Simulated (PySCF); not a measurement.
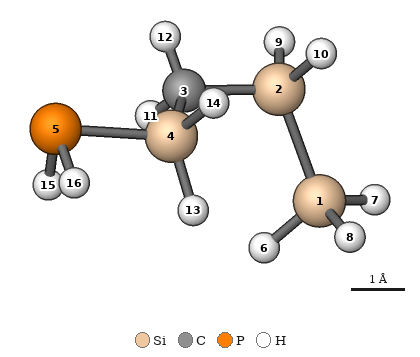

**Figure 1.** The input geometry (ball-and-stick view, seen at a tilt; atoms are numbered from 1 in the order of the input). Bond lengths as drawn: C–H 1.09 Å, C–Si 1.90 to 1.91 Å, H–P 1.39 Å, H–Si 1.47 Å, P–Si 2.28 Å and Si–Si 2.31 Å.

**NMR shielding calculation, with input and output: CH11PSi3**

System: CH11PSi3, SMILES [SiH3][SiH2]C[SiH2]P.
Method: GIAO PBE0/pcSseg-1 NMR shielding, non-relativistic, gas phase (PySCF 2.14.0).

The geometry comes from this level: GFN2-xTB, coordinate held. Figures and captions count atoms from 1; the log counts them from 0 in places.

The input
```
{"job": {"kind": "nmr", "xc": "PBE0", "basis": "pcSseg-1", "every": 1, "pop": false}, "charge": 0, "multiplicity": 1}
Si    -2.436345     1.047373     0.656122
Si    -1.476696    -1.037195     0.410859
C      0.180926    -0.953425    -0.527069
Si     1.572994    -0.033233     0.376237
P      3.464531    -0.107300    -0.891349
H     -2.175872     1.938169    -0.479962
H     -3.894491     0.970401     0.779926
H     -1.962141     1.757853     1.846982
H     -2.335865    -1.970422    -0.338608
H     -1.200587    -1.696762     1.695025
H      0.014140    -0.488527    -1.500296
H      0.518442    -1.968993    -0.737216
H      1.167797     1.361774     0.610672
H      1.872740    -0.644436     1.676608
H      2.846115     0.925964    -1.581776
H      3.856505     0.934247    -0.062931
```

The first line tells a small driver script what to run in PySCF; the rest is the geometry in Å.

Machine: 1 CPU thread, shared host.

Launch command:
```bash
OMP_NUM_THREADS=1 python <driver script> task.json out
```

The program's output
```
coarse grid: 14408 points
cycle   1  E = -1253.8823422552  dE = -7.847e-02  |g| = 3.369e-01  |ddm| = 3.465e+00
cycle   2  E = -1253.8693487931  dE =  1.299e-02  |g| = 3.918e-01  |ddm| = 6.557e-01
cycle   3  E = -1253.9107692991  dE = -4.142e-02  |g| = 4.233e-02  |ddm| = 4.069e-01
cycle   4  E = -1253.9112646783  dE = -4.954e-04  |g| = 1.329e-02  |ddm| = 6.979e-02
cycle   5  E = -1253.9113162524  dE = -5.157e-05  |g| = 3.356e-03  |ddm| = 2.500e-02
cycle   6  E = -1253.9113195891  dE = -3.337e-06  |g| = 6.706e-04  |ddm| = 6.587e-03
final grid: 118008 points
cycle   7  E = -1253.9380781382  dE = -1.704e-05  |g| = 4.378e-03  |ddm| = 2.014e-02
cycle   8  E = -1253.9380741675  dE =  3.971e-06  |g| = 5.681e-03  |ddm| = 9.433e-03
cycle   9  E = -1253.9380828927  dE = -8.725e-06  |g| = 3.425e-04  |ddm| = 5.647e-03
cycle  10  E = -1253.9380829186  dE = -2.592e-08  |g| = 6.885e-05  |ddm| = 4.739e-04
cycle  11  E = -1253.9380829199  dE = -1.260e-09  |g| = 1.938e-05  |ddm| = 1.254e-04
cycle  12  E = -1253.9380829200  dE = -1.162e-10  |g| = 4.004e-06  |ddm| = 3.630e-05
```

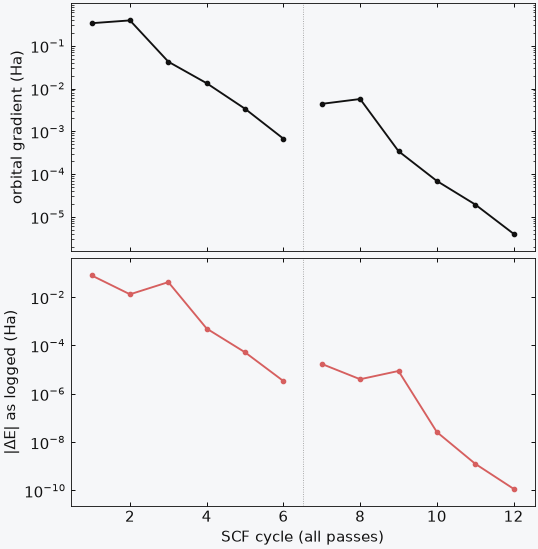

**Figure 2.** Convergence of the self-consistent field: orbital gradient and size of the energy change against the SCF cycle. The dotted line marks the change from a coarse to the final integration grid. The first 6 cycles use a coarse grid, the final grid takes over at cycle 7, and the field converges after 12 cycles in all.

```
converged SCF energy = -1253.9380829200

GIAO shielding tensors (ppm)
atom      isotropic    diamagn.    paramagn.     s11        s22        s33       span
  0 Si     468.289     880.347    -412.059    452.065    471.491    481.310     29.246
  1 Si     427.706     880.614    -452.907    402.742    407.824    472.553     69.811
  2 C      193.342     259.136     -65.795    187.284    193.209    199.532     12.248
  3 Si     386.723     881.451    -494.728    341.374    381.877    436.917     95.542
  4 P      676.099     967.263    -291.164    586.935    667.979    773.382    186.447
  5 H       28.393      29.757      -1.364     24.832     27.059     33.287      8.455
  6 H       28.337      28.588      -0.251     24.814     25.541     34.655      9.841
  7 H       28.235      29.389      -1.154     24.755     26.496     33.455      8.700
  8 H       27.431      29.166      -1.735     23.166     25.536     33.591     10.425
  9 H       27.726      29.722      -1.996     24.166     26.221     32.792      8.626
 10 H       31.883      34.083      -2.200     26.697     30.849     38.104     11.407
 11 H       31.467      32.035      -0.569     25.227     30.099     39.074     13.847
 12 H       27.168      31.625      -4.457     22.276     27.851     31.377      9.100
 13 H       27.321      30.370      -3.049     23.307     26.717     31.940      8.633
 14 H       31.271      30.936       0.335     25.557     29.120     39.137     13.581
 15 H       31.220      29.497       1.723     25.301     28.065     40.294     14.993
```

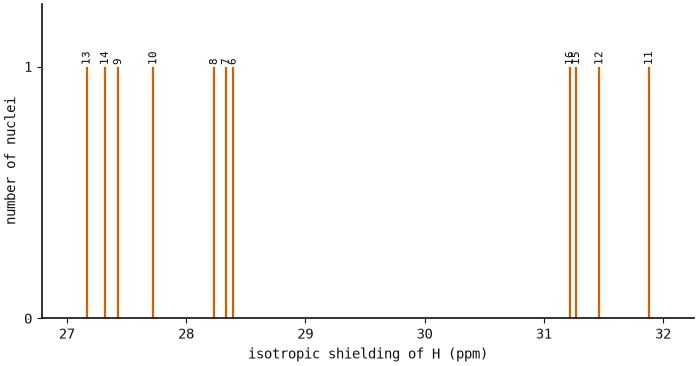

**Figure 3.** Isotropic shieldings of the hydrogen nuclei in this fixed geometry, labelled by atom number; shielding grows to the right, so chemical shift grows to the left. The least shielded is H13 (27.2 ppm), the most shielded H11 (31.9 ppm).

Results in brief

```json
{"quantity": "outcome", "value": "converged"}
{"quantity": "total energy", "value": "−1253.938083 hartree"}
{"quantity": "HOMO", "value": "−7.86 eV"}
{"quantity": "LUMO", "value": "−0.31 eV"}
{"quantity": "dipole moment", "value": "0.50 D"}
{"quantity": "isotropic shielding, Si", "value": "386.7 to 468.3 ppm"}
{"quantity": "isotropic shielding, C", "value": "193.3 ppm"}
{"quantity": "isotropic shielding, P", "value": "676.1 ppm"}
{"quantity": "isotropic shielding, H", "value": "27.2 to 31.9 ppm"}
{"quantity": "wall time", "value": "21 s"}
{"quantity": "peak memory", "value": "0.8 GiB"}
```

Hardware: one thread of Intel Xeon Platinum 8375C. The machine was shared with other jobs.
